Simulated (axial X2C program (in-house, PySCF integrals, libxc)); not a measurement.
Run report: AtF, relativistic diatomic calculation

System: AtF, single determinant with Ω = 0.
Method: PBE0, two-component X2C with atomic mean-field Coulomb and Gaunt terms, At dyall-cv3z, F dyall-av3z (cores contracted) (axial X2C program (in-house, PySCF integrals, libxc)).

### The input
```
{"zs": [85, 9], "q": 0, "bas": ["dyall-cv3z", "dyall-av3z"], "levels": ["PBE0", "HF", "TPSS", "B97-3", "PW91"], "cc": true, "r0": 2.11, "thr": -2.0, "nmax": 140}
```

The line is the task of a batch: nuclear charges, charge, bases, the levels to run, a first guess of the distance and further settings. This report covers PBE0 with spin-orbit coupling. The log is that of the reference distance 2.055 Å, started from orbitals converged before.

Hardware: 2 threads of Arm Neoverse N1, 98 GiB of memory available, shared host.

The run was one of a batch that the task file lists, launched with:
```bash
python <driver script> task.json out
```

### Output
```
two-component X2C + atomic mean field  PBE0
basis functions 202  fitting functions 1093  grid points 5078
iter        total energy     max residual
   1     -22984.578736206     1.87e-05
   2     -22984.578736205     2.14e-05
   3     -22984.578736217     5.61e-06
   4     -22984.578736218     1.94e-06
converged
one-electron -31737.03258305  Coulomb 9009.95713914  exact exchange -106.20858984  xc functional -325.31014708  nuclear repulsion 196.99297633  atomic mean-field constant -22.97753171
```

### The points of the curve

```
R (Å)    E (hartree)  dipole (D; origin at the first atom, positive when the second is positive)  highest filled (eV)  lowest empty (eV)
1.788  −22984.543789                                                                       −1.67                −6.45              −2.18
1.870  −22984.564589                                                                       −2.15                −6.61              −2.59
1.932  −22984.573256                                                                       −2.50                −6.73              −2.89
1.993  −22984.577615                                                                       −2.83                −6.85              −3.18
2.055  −22984.578736                                                                       −3.15                −6.97              −3.46
2.127  −22984.577066                                                                       −3.50                −7.09              −3.77
2.199  −22984.573118                                                                       −3.84                −7.21              −4.05
2.291  −22984.565882                                                                       −4.25                −7.36              −4.38
2.404  −22984.555165                                                                       −4.71                −7.52              −4.74
2.569  −22984.538289                                                                       −5.32                −7.73              −5.18
2.795  −22984.515976                                                                       −6.02                −7.96              −5.66
3.083  −22984.491976                                                                       −6.74                −8.18              −6.10
```

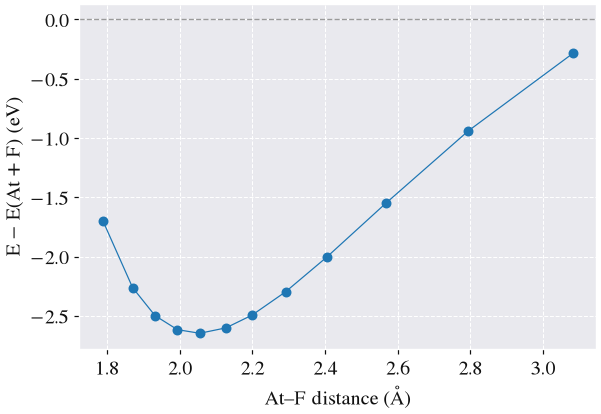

Energy at 12 bond lengths, for one set of occupations held fixed; the line joins the points. A polynomial of degree 6 through 9 points gives rₑ = 2.050 Å, ωₑ = 522.4 cm⁻¹, ωₑxₑ = 2.4 cm⁻¹ and Bₑ = 0.2302 cm⁻¹. The minimum lies 2.65 eV below At + F, each computed as one determinant at the same level.

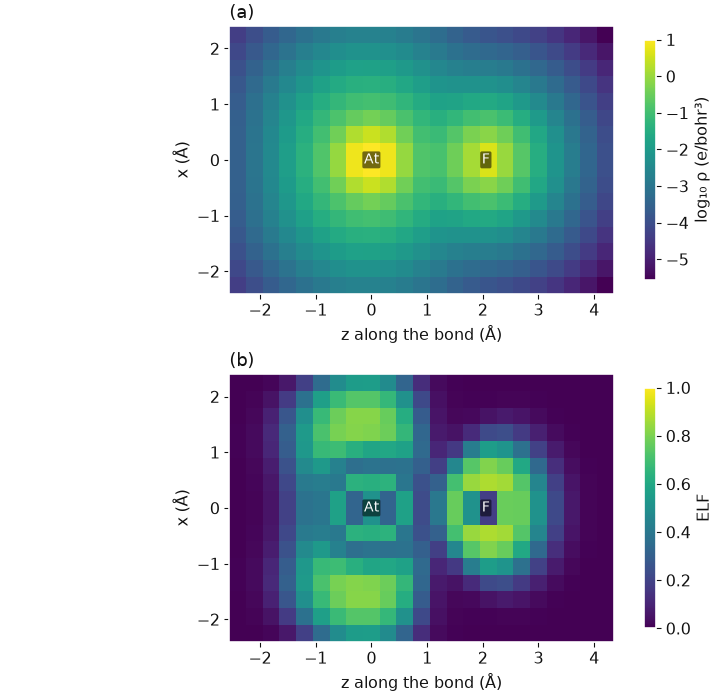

(a) electron density on a logarithmic scale; (b) electron localisation function, in a plane that holds the axis, at 2.06 Å, on points 0.3 Å apart (one half computed, the other mirrored); the structure near the nuclei is finer than these points.

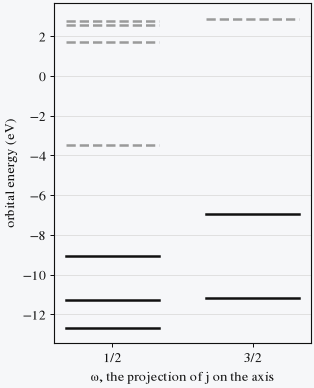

Orbital energies near the frontier at 2.06 Å, filled (solid) and empty (dashed); the Kramers partners at −ω are degenerate and not drawn. The highest filled spinor (3/2; 89 % At p, 8 % F p) lies at −6.97 eV, the lowest empty one (1/2; 67 % At p, 16 % F p) at −3.46 eV.

### Summary

- outcome: converged
- bond length rₑ: 2.050 Å
- ωₑ: 522.4 cm⁻¹
- energy at the minimum: −22984.57874 hartree
- depth below the fragments: 2.65 eV
- wall time: 9.1 s (CPU time 18 s)
- peak memory: 4 GiB
